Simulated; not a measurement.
## Single-point calculation of Nb2S2N

Nb2S2N (slab, 5 atoms in the cell), computed with DFT PBE+D3(BJ), scalar-relativistic, plane waves, PAW, no spin polarisation.

Figures and captions count atoms from 1; the log counts them from 0 in places.

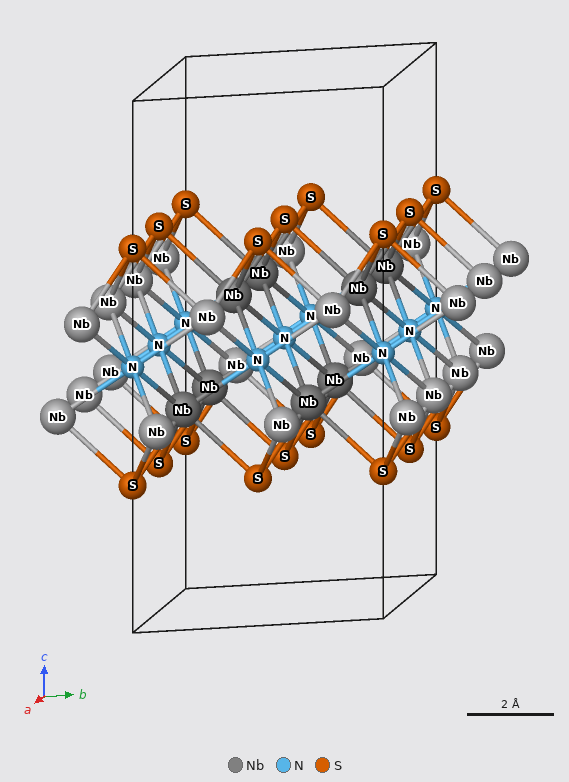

The input geometry (ball-and-stick view of the 2 × 2 repeat of the cell, with the vacuum cut short, seen slightly off an axis; neighbours outside the cell are drawn fainter). Near neighbours in the crystal (not all of them lie inside the picture): Nb has 3 N at 2.17 Å and 3 S at 2.38 Å; N has 6 Nb at 2.17 Å; S has 3 Nb at 2.38 Å.

The input:
```yaml
crystal:
  lattice:
    - [3.089, 0.0, 0.0]
    - [-1.5445, 2.6751524723, 0.0]
    - [0.0, 0.0, 36.1122373112]
  atoms:
    - { symbol: Nb, position: [0.3333333333, 0.6666666667, 0.5051325872] }
    - { symbol: Nb, position: [0.6666666667, 0.3333333333, 0.4363765114] }
    - { symbol: "N", position: [0.0, 0.0, 0.4707545493] }
    - { symbol: S, position: [0.0, 0.0, 0.54862289] }
    - { symbol: S, position: [0.0, 0.0, 0.3928862086] }
  periodic: [true, true, false]
basis:
  ecutwfc: 420
kpoints:
  mp_grid: { grid: [15, 15, 1] }
hamiltonian:
  xc: pbe
  dispersion: d3bj
scf:
  occupations: { method: gaussian, width: 0.1 }
output:
  forces: true
  stress: true
  eigenvalues: true
```

Command:
```bash
dft run input.yaml --threads 1 --pin off --max-ram 3072MiB --backend cpu --events-out ev --progress --plain --runs-dir out
```

Output:
```
Engine: dft, x86_64-unknown-linux-gnu
Pseudopotentials: kind: paw
Pseudopotential: Nb, paw, valence charge 13, recommended cutoff 420 eV (normal), Nb.paw
Pseudopotential: N, paw, valence charge 5, recommended cutoff 420 eV (normal), N.paw
Pseudopotential: S, paw, valence charge 6, recommended cutoff 420 eV (normal), S.paw
Functional definition: PBE
  parameter kappa = 0.804
  parameter beta = 0.06672455060314922
  exchange = pbe_x(kappa = kappa, mu = beta*pi^2/3)
  correlation = pbe_c(beta = beta)
Crystal: 5 atoms, lattice volume = 298.415 Å³
Basis set: ecut = 420 eV, 5785 PW (Γ), exchange–correlation on 48×48×486 points (8 copies of the dense FFT grid, shifted against one another)
Bands: 27, of which v1, the nominal top of the filled ones, is band 22 counted from 1 (21 counted from 0)
Symmetry: 12 space group operations
Space group: P-3m1 (ITA 164), of the structure as read, at distance tolerance 6.7e-5 Å
k-points: 27 of 225
Non-local potential: Nb, projectors of the file, l = 0: 3, l = 1: 2, l = 2: 2, l = 3: 1
Non-local potential: N, projectors of the file, l = 0: 2, l = 1: 2, l = 2: 1
Non-local potential: S, projectors of the file, l = 0: 2, l = 1: 2, l = 2: 2
PAW form: soft (Blöchl's): semilocal exchange-correlation on the pseudo side does not see the compensation charge
PAW one-centre angular grid: Nb, 590 points (default); XC on 64 Gauss nodes
PAW one-centre angular grid: N, 110 points (default); XC on 64 Gauss nodes
PAW one-centre angular grid: S, 110 points (default); XC on 64 Gauss nodes
Initial density: superposition of atomic densities (neutral atoms: chi_scale 0, normalization atom), corrected by the library's trained network
Initial wavefunctions: pseudopotential atomic-orbital guess
Functional: x = pbe(κ = 0.804, μ = 0.2195149727645171), c = pbe(β = 0.06672455060314922)
SCF iter   1: F=—  HF=-11299.630564 eV  |F-HF|=—  |Δ(HF+E_count)|=         —  Δρ=5.16e-3  dr2=2.23e-1  ethr=1.77e-3  ⟨swp⟩=14.1  Hψ=6018  notcnv=0
preconditioner: auto → LDOS  [metal: Δε(μ)=0.074 eV  Ē_g=8.809 eV  σ=0.100 eV  W_gap=0.38  n_scr=22 (ndim 8)  ℏωp=11.2 eV  f_vac=0.740  D(μ)=2.87/eV (n_scr^D=14)  β→1.0]
SCF iter   2: F=—  HF=-11299.619406 eV  |F-HF|=—  |Δ(HF+E_count)|=   1.12e-2  Δρ=2.63e-3  dr2=7.54e-2  ethr=5.19e-4  ⟨swp⟩=4.2  Hψ=1883  notcnv=0  defer=26
SCF iter   3: F=—  HF=-11299.609256 eV  |F-HF|=—  |Δ(HF+E_count)|=   1.01e-2  Δρ=6.38e-4  dr2=3.00e-3  ethr=1.75e-4  ⟨swp⟩=3.7  Hψ=1544  notcnv=0  defer=26
SCF iter   4: F=—  HF=-11299.609231 eV  |F-HF|=—  |Δ(HF+E_count)|=   2.47e-5  Δρ=1.90e-4  dr2=1.32e-4  ethr=6.98e-6  ⟨swp⟩=3.8  Hψ=1714  notcnv=0  defer=26
SCF iter   5: F=—  HF=-11299.609249 eV  |F-HF|=—  |Δ(HF+E_count)|=   1.72e-5  Δρ=7.06e-5  dr2=1.48e-5  ethr=3.06e-7  ⟨swp⟩=3.4  Hψ=1687  notcnv=0  defer=26
SCF iter   6: F=—  HF=-11299.609500 eV  |F-HF|=—  |Δ(HF+E_count)|=   2.51e-4  Δρ=2.35e-5  dr2=8.48e-7  ethr=3.44e-8  ⟨swp⟩=3.3  Hψ=1669  notcnv=0  defer=26
SCF iter   7: F=-11299.609502 eV  HF=-11299.609502 eV  |F-HF|=2.36e-7  |Δ(HF+E_count)|=   1.63e-6  Δρ=6.03e-6  dr2=6.31e-8  ethr=2.33e-10  ⟨swp⟩=19.6  Hψ=5890  notcnv=0
SCF 1 converged in 7 iterations: F = -11299.609502 eV  dr2 = 6.31e-8
  greatest PAW one-centre occupation: 0.998 electrons in one spin orbital (limit 2), on the Nb atom at site 1 (counted from 0), in its partial waves of l = 0
```

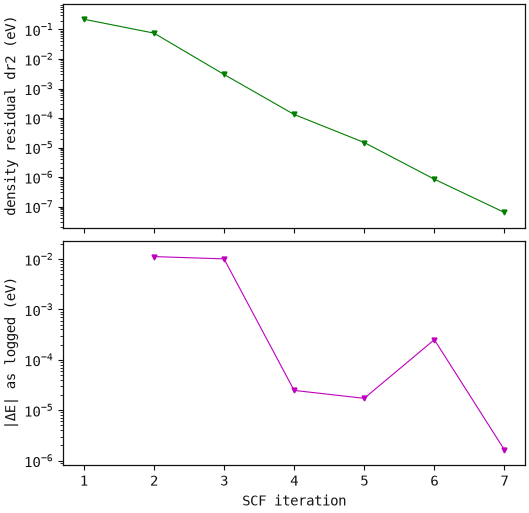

Convergence of the self-consistent field: density residual dr2 and size of the energy change against the SCF iteration. The residual falls at every step.

```
SCF converged after 7 iterations
Free energy (F): -11299.609502 eV
Harris-Foulkes:  -11299.609502 eV  (|F-HF|=2.36e-7)
Internal energy: -11299.592987 eV  (E = F + TS)
E sigma→0 (E₀):  -11299.601244 eV
Entropy (-TS):   -0.016515 eV (-3.303 meV/atom)
Fermi energy:    -5.632915 eV
--- Per-component energies (eV) ---
  E_band       = -1007.605215
  E_kinetic    = 1152.528566
  E_local      = -141709.037601  (includes V_loc(G=0)·N_el)
  E_nonlocal   = 340.320344
  E_hartree    = 70069.768708
  E_xc         = -612.869396
  E_vxc        = -687.286379  (∫ρ·V_xc dr)
  E_paw        = -7474.499720  (= ΣΔE_a)
  E_vpaw       = -243.672304  (= ΣTr[D̂ρ^β])
  E_aug_tail   = 0.000113  (compensation charges beyond the density's cutoff)
  E_ewald      = 66936.256456
  E_disp       = -2.060458  (pairwise vdW)
  E_smearing   = -0.016515  (= −TS)
  E_closure    = -0.000000  (closes the sum)
  Σ components = -11299.609502   (vs F -11299.609502, Δ=0.00e0)
--- Forces (eV/Å), atoms counted from 1 ---
  atom   1  Nb     0.00000000     0.00000000    -0.26701482
  atom   2  Nb    -0.00000000    -0.00000000     0.26701482
  atom   3  N      0.00000000     0.00000000     0.00000000
  atom   4  S      0.00000000     0.00000000     2.17799676
  atom   5  S     -0.00000000    -0.00000000    -2.17799676
  max |Σ_I F_I| component: 4.44e-16 eV/Å
--- 2D stress c σ (N/m, compression-positive) ---
       12.247509       0.000000       0.000000
        0.000000      12.247509       0.000000
        0.000000       0.000000       0.000000
  P = ½ c Tr σ = 12.2475 N/m
--- Band table (eV; the first three rows and the last of 27) ---
  k-point 0: bands = ["-60.9956", "-60.9096", "-37.5734", "-36.9395", "-36.7953", "-36.7953", "-36.7398", "-36.7398", "-22.1242", "-19.6997", "-19.1243", "-13.3496", "-11.2343", "-11.2343", "-10.1608", "-8.2221", "-8.2221", "-7.9079", "-7.2876", "-7.2876", "-6.1654", "-5.1541", "-5.1541", "-4.4680", "-2.9811", "-2.9811", "-2.1705"]
  k-point 1: bands = ["-60.9906", "-60.9062", "-37.5616", "-36.9491", "-36.8230", "-36.8071", "-36.7746", "-36.7440", "-22.0699", "-19.6450", "-19.1130", "-13.2591", "-11.3413", "-11.2097", "-10.1383", "-8.5231", "-8.1888", "-7.8518", "-7.4805", "-7.3966", "-6.1075", "-5.4346", "-5.0488", "-4.1423", "-3.0333", "-2.9895", "-2.1498"]
  k-point 2: bands = ["-60.9761", "-60.8966", "-37.5289", "-37.0071", "-36.8872", "-36.8528", "-36.8386", "-36.7578", "-21.9251", "-19.4884", "-19.0714", "-13.0129", "-11.5957", "-11.1568", "-10.1388", "-9.0321", "-8.1784", "-8.1264", "-7.6393", "-7.5811", "-6.1340", "-5.8496", "-4.8580", "-3.6018", "-3.0036", "-2.8693", "-2.6230"]
  k-point 26: bands = ["-60.8412", "-60.8412", "-37.5408", "-37.3704", "-37.3704", "-37.2813", "-36.9490", "-36.9490", "-21.3161", "-17.9521", "-17.9273", "-12.6081", "-12.6081", "-11.5034", "-10.6948", "-10.6948", "-9.4871", "-9.4871", "-8.9648", "-8.1969", "-6.1452", "-6.1452", "-3.3976", "-3.3976", "-1.9322", "-1.6309", "-1.6309"]
```

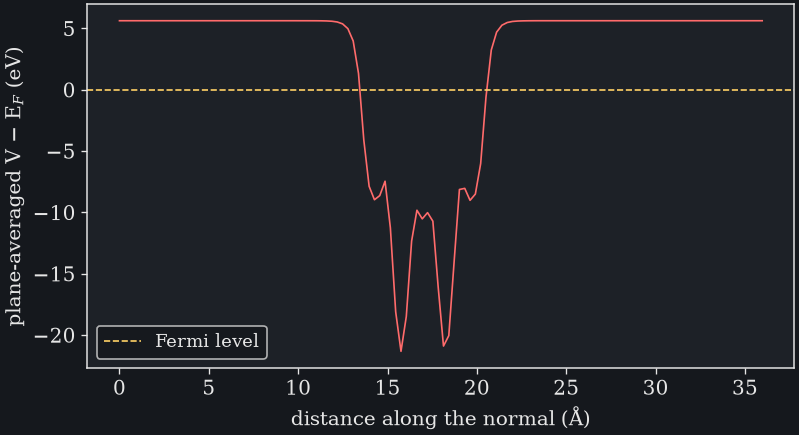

Plane average of the electrostatic potential energy of an electron across the cell, from the Fermi level. The vacuum level lies 5.63 eV above the Fermi level.

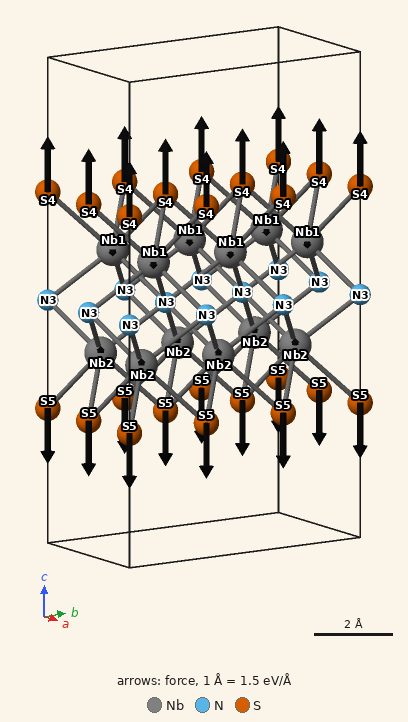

Forces on the atoms as black arrows (ball-and-stick view of the 2 × 3 repeat of the cell, with the vacuum cut short, seen slightly off an axis; atoms are numbered from 1 in the order of the input). The largest act on S4, S5 (2.18 eV/Å). The geometry is not a stationary point of this energy.

Key numbers:

- outcome: converged
- electrons treated: 43
- free energy: −11299.6095 eV
- work function, top face: 5.63 eV
- work function, bottom face: 5.63 eV
- Fermi energy: −5.633 eV
- gap on the k-point mesh: none (metallic)
- work function (upper face): 5.63 eV
- largest force (length of the vector): 2.178 eV/Å
- hardware: 1 thread of Intel Xeon @ 2.90GHz (Ice Lake), 192 GiB of memory available, shared host
- wall time: 14 s
- peak memory: 0.61 GiB

Notes:

The cell holds an odd number of electrons but the run has no spin polarisation, so it comes out as a metal.
